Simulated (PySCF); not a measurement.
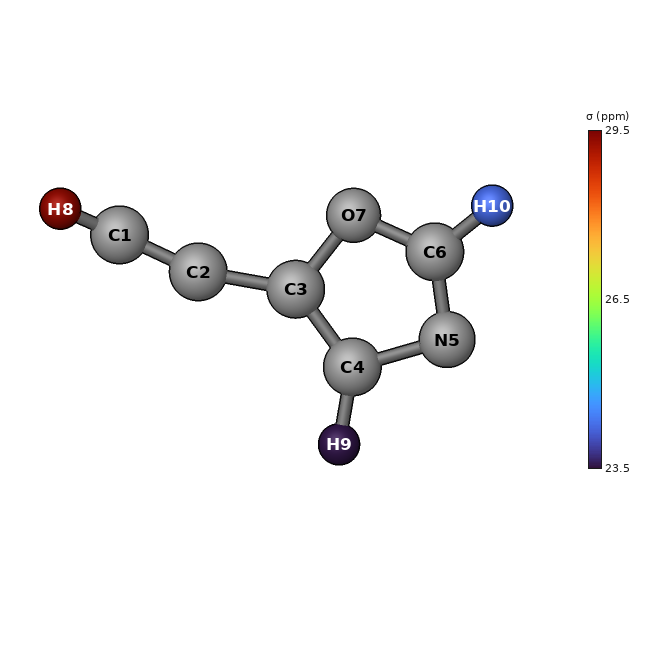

Atoms are coloured by their isotropic NMR shieldings (H only, the others grey). Geometry: a frame of a GFN2-xTB molecular-dynamics simulation, not a minimum. Level of theory: GIAO PBE0/pcSseg-1 NMR shielding, non-relativistic, gas phase (PySCF 2.14.0).

Give the isotropic NMR shieldings of the H atoms atom by atom.

```
atom  σ (ppm)
  H8    29.34
  H9    23.56
 H10    24.25
```

The PBE0/pcSseg-1 NMR shielding run behind this (10 atoms in its input) needed 30 s of wall time on one thread (processor not recorded).
